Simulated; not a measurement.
**Single-point calculation of W**

The run: single-point calculation of W (slab, 6 atoms in the cell). Method and program: DFT, PBE, all-electron PAW with datasets made for the crystal, scalar-relativistic.

It belongs to a series of runs on one base structure; here: crystal datasets.

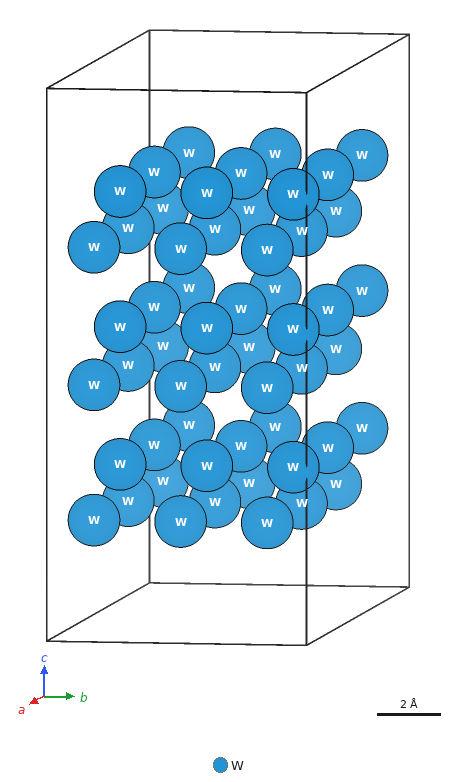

The structure (spheres-only view of the 3 × 3 repeat of the cell, with the vacuum cut short, seen slightly off an axis).

## The input
```yaml
crystal:
  lattice:
    - [2.7570193923, 0.0, 0.0]
    - [-0.9190064641, 2.5993428109, 0.0]
    - [0.0, 0.0, 27.2555]
  atoms:
    - { symbol: W, position: [0.25, 0.25, 0.2962942737] }
    - { symbol: W, position: [0.75, 0.75, 0.3758207714] }
    - { symbol: W, position: [0.25, 0.25, 0.4587453341] }
    - { symbol: W, position: [0.75, 0.75, 0.5412546662] }
    - { symbol: W, position: [0.25, 0.25, 0.6241792281] }
    - { symbol: W, position: [0.75, 0.75, 0.7037057265] }
kpoints:
  mp_grid: { grid: [13, 13, 1] }
scf:
  occupations: { method: fermi_dirac, width: 0.1 }
hamiltonian:
  xc: pbe
  pseudopotentials: { kind: all_electron, datasets: crystal }
output:
  forces: true
  stress: true
  eigenvalues: true
efield:
  axis: 3
  amplitude: 0
  dipole_correction: true
```

Machine: 2 threads of Intel Xeon (Sapphire Rapids), 64 GiB of memory available, shared host.

Launched with:
```bash
dft run input.yaml --threads 2 --pin off --max-ram 4096MiB --backend cpu --events-out ev --progress --plain --runs-dir out
```

## The program's output
```
hamiltonian.pseudopotentials.datasets: crystal makes datasets for this crystal and solves the spheres of its atoms anew in each pass: cutoff 280.0 eV, the density's 1400.0 eV; recipe ae218340d79d.33, for an error of 0.50 meV an atom under PBE, 3.0 meV for the cell; an energy difference from a run of another recipe may be off by several times the error for the cell, under r2SCAN by more, where some 0.1 meV an atom stays at smaller errors; W in spheres of 1.344 Å, 6 of its electrons in bands, 22 on its site; only band paths and densities of states list, in semicore columns, the levels of the semicore shells that are solved separately: 4f of W, 5s of W, 5p of W
band count auto-derived: 37 (N_el = 36.0; filled up to band 18; 24 by the electrons, moments and atoms)
Engine: dft, x86_64-unknown-linux-gnu
Pseudopotentials: kind: all_electron
Pseudopotential: W, paw, valence charge 28, recommended cutoff 280 eV (normal), crystal/all_electron/pbe/scalar/gaussian/W, Koelling and Harmon's equation, gaussian nucleus
Functional definition: PBE
  parameter kappa = 0.804
  parameter beta = 0.06672455060314922
  exchange = pbe_x(kappa = kappa, mu = beta*pi^2/3)
  correlation = pbe_c(beta = beta)
Error: memory limit exceeded: the `scf loop` phase needs 5.32 GiB against the run's memory maximum of 4.00 GiB; largest carriers: site augmentations 4.81 GiB, unmodelled-tail allowance 0.30 GiB, wavefunctions 0.06 GiB, density mixer 0.05 GiB, ion tables 0.04 GiB; this run sums exchange and correlation above basis.xc_grid: 1 (its plan line states the level, which a resume's fixed deck keeps): xc box scratch, where this phase holds it, is freed by typing basis.xc_grid: 1 where that is served, the dense box, on which forces and the stress change with where the atoms sit on the grid; above 1 it holds sets of fields, each of the dense FFT grid's size, one where xc_sum_sets_ram_shed is told, and more where that grid is small for the threads, which a lower --threads can ease, or where more sets divide its points along the first axis more evenly among the threads; basis.xc_grid: 2 can take less where it holds more than four sets; beside a kernel that the sum folds it holds no such fields, which stand under nonlocal-correlation fold; on files that bring a core charge a lower level frees more under converged xc re-evaluation or converged xc re-evaluation excess, where this phase holds it, and far more under ion tables or, behind the SCF, source scf tables, which hold that charge on the exchange–correlation grid, the cube of the level in points for each point of the dense grid (where the key is left out runs that use forces, runs that use the stress, dielectric runs by a finite field, finite-displacement phonons, runs of phonons.displacement_patterns under a GGA or a meta-GGA, phonons by method: dfpt, dielectric runs by the response, runs on support functions, runs on PAW files under a meta-GGA or a hybrid on one, runs at kind: all_electron or under a hybrid on a GGA, runs under a text's formulas of a gradient, and runs on PAW files that evaluate rPW86 or Becke's exchange or LYP's correlation can take a finer level, which can go by the root key accuracy; a number is taken as typed; a frozen pass over a finer state takes that state's level too); a lower level also moves a phonon response's frequencies, a U that a linear-response series measures and a field's Born charges, by the response (dielectric, § Limitations, in the input reference) or by a finite field; with basis.ecutrho_ratio left out a phonons.method: dfpt run under a GGA can take a denser grid at level 1, and more memory; under checkpoint.post_process_only, output.atomic_orbital_hamiltonian's pass stands at its saved state's level: that level is lowered only in the run that saves the state, and a lower --threads takes less chiefly on a dense grid that is small for the threads; these 37 bands are the automatic count; the count by the electrons, moments and atoms is 24; an scf.n_extra_bands on which a cell solves 24 bands in all can need less memory (or more, where it leaves more of the atoms' orbitals to be made) and can leave out the levels over it with their charge, which can shift the free energy and, with no warning, what is differenced from one; wavefunction blocks cannot be spilled: a run that solves its atoms' spheres anew in each pass reads every wavefunction block at once
with nothing else changed it takes a maximum of at least 5.33 GiB, with nothing to spare, and 5.86 GiB leaves up to a tenth: --max-ram 5.86GiB where that set the maximum, else more of the term that did, and with no share typed, where 5.86 GiB is over 0.88 of the host's memory or its container's limit, a share of 0.88 or more that holds the maximum too (--max-ram-frac F), where one does; The budget is ten elevenths of this run's memory maximum, which was set by `override`, `--max-ram`. Only more of that lifts it, as far as the next of its terms, where there is one: `probe`, the memory found free on the host or within its container's limit (plus what this process already holds); `hard-limit-fraction`, `--max-ram-frac`'s share of the host's memory or its container's limit, at most the whole. Or run on fewer --threads (every phase holds memory for each worker), or reduce the deck (k-points, bands, cutoff, basis.xc_grid; a resume cannot: its deck is fixed); --dry-run prints the memory plan (there is none under scf.eigensolver.kind: dense, nor of a phonons: deck that is refused for the q-mesh of its integrals; under relax.cell it leaves out what runs after the relaxation; the manual's page Python interface lists what else it leaves out, under The engine at run.memory_plan())
```

## Outcome

```csv
quantity,value
outcome,refused by the program
```

The program refused the input: “memory limit exceeded: the `scf loop` phase needs 5.32 GiB against the run's memory maximum of 4.00 GiB; largest carriers: site augmentations 4.81 GiB, unmodelled-tail allowance 0.30 GiB, wavefunctions 0.06 GiB, density mixer 0.05 GiB, ion tables 0.04 GiB …”

Timing: the run behind this (6 atoms in its input) lasted 0.39 s of wall time on 2 threads of Intel Xeon Platinum 8488C (Sapphire Rapids). The machine was shared, so the time is rough. The program was a development build.
